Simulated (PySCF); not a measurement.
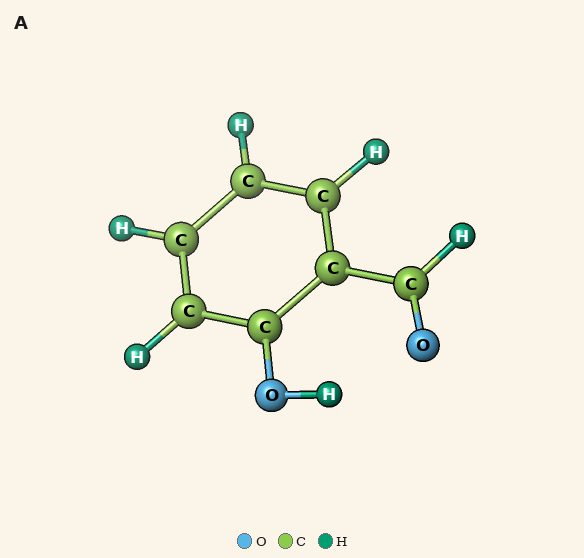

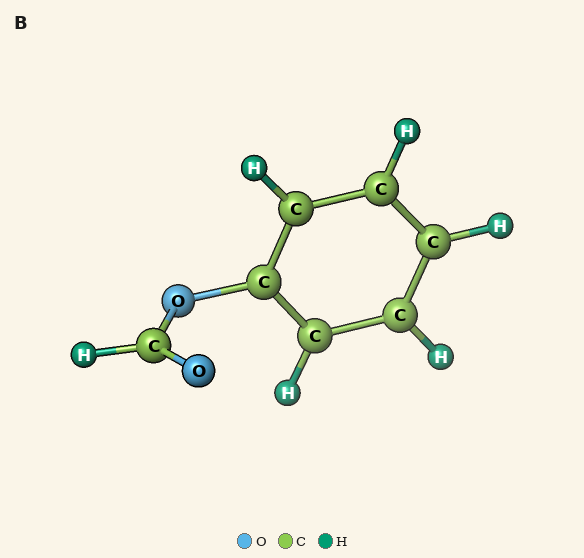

2 stationary structures of one formula. Geometries: PBE0-D3(BJ)/def2-SVP. Electronic energies: PBE0-D3(BJ)/def2-SVP (PySCF 2.14.0), without zero-point energy. No frequency run is at hand to confirm each as a minimum. Each is one conformer, not always the lowest.

**How are they related?**

They are constitutional isomers of C7H6O2: A `O=Cc1ccccc1O`, B `O=COc1ccccc1`.

**Which structure is the most stable?**

A is lowest; B lies 32.8 kJ/mol above it.

Time and hardware: of two timed runs behind this (PBE0-D3(BJ)/def2-SVP geometry optimisation; inputs of 15 atoms), the shorter took 88 s of wall time and the longer 93 s, on one thread (processor not recorded).
